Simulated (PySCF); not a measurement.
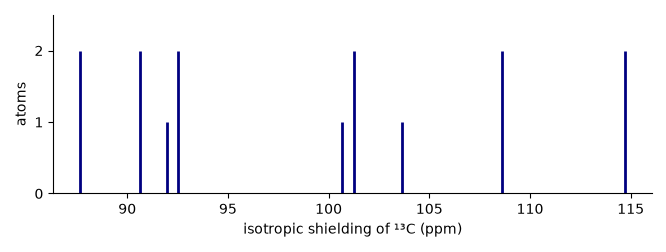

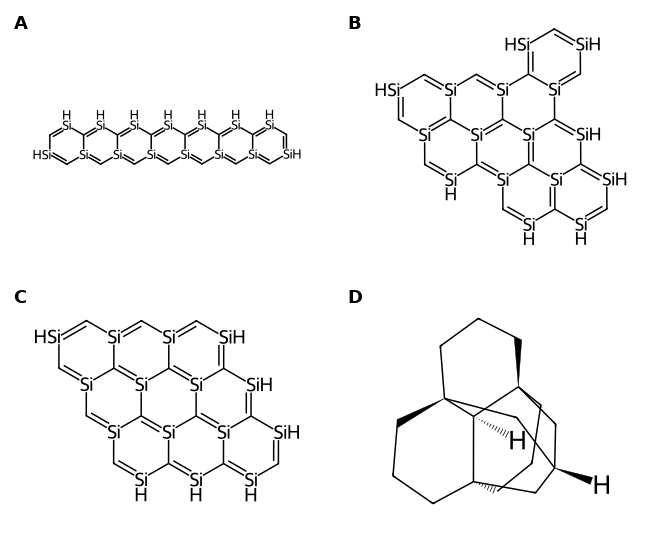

The sticks are computed shieldings of one of the molecules, for one fixed geometry (GFN2-xTB) without averaging over rotations. Low shielding means a high chemical shift. Method: GIAO KT3/pcSseg-1 NMR shielding, non-relativistic, gas phase (PySCF 2.14.0).

Question: Match the spectrum to a structure.

Answer: C, `c1[siH]c2[siH]c3[siH]c[si]4c[si]5c[siH]c[si]6c[si]7c[siH]c8[siH]c([siH]1)[si]2c1[si]3c4[si](c56)c7[si]81`. Its 15 C atoms give lines at 87.7 (2 atoms), 90.6 (2 atoms), 92.0, 92.5 (2 atoms), 100.7, 101.3 (2 atoms), 103.7, 108.6 (2 atoms), 114.7 (2 atoms) ppm.

The geometry is semi-empirical. Around Si such bond lengths and angles can be off by a tenth of an ångström or more and by several degrees, and values that hang on the shape move with them.

Cost: 4 timed runs behind this (KT3/pcSseg-1 NMR shielding; inputs of 43 to 48 atoms) took 24 to 86 s of wall time each, on 1 to 4 threads of various AMD EPYC and Intel Xeon processors. The hosts were shared, so the times are rough.
